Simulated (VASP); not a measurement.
# Density of states by layer: Ir(110)

A slab of 7 layers with Ir(110) faces, not relaxed. A PBE calculation by VASP (a plane-wave cutoff of 300 eV and 11 × 15 × 1 k-points). The curves give the density of states an atom of a layer. Energies come in steps of 0.2 eV.

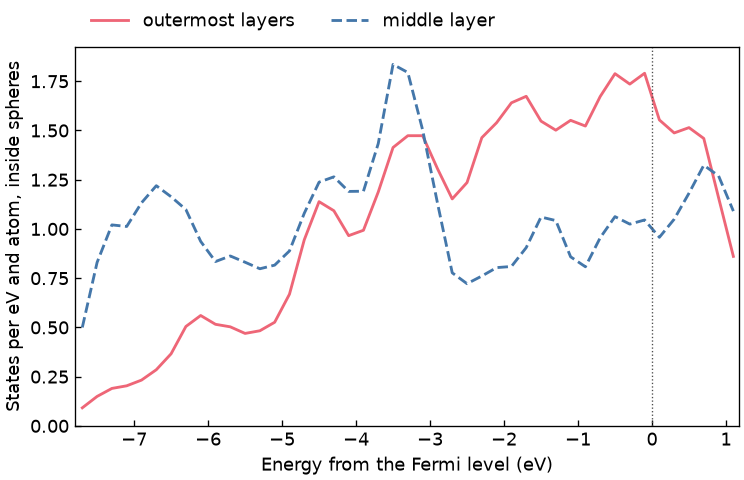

On average between −2 and 0 eV the outermost layers have 1.6 states per eV and atom, the middle layer 0.96. Between 0 and 1 eV the outermost layers have 1.4 states per eV and atom on average, the middle layer 1.2. Real Ir(110) surfaces reconstruct, so theirs may differ. Spin–orbit coupling is left out.

Measured cost: 88 s on 2 MPI ranks of Intel Xeon 6975P-C (Granite Rapids), shared host (VASP, SCF, bands and DOS, PBE, Ir, 7 atoms, k-mesh 11×15×1, cutoff 300 eV).
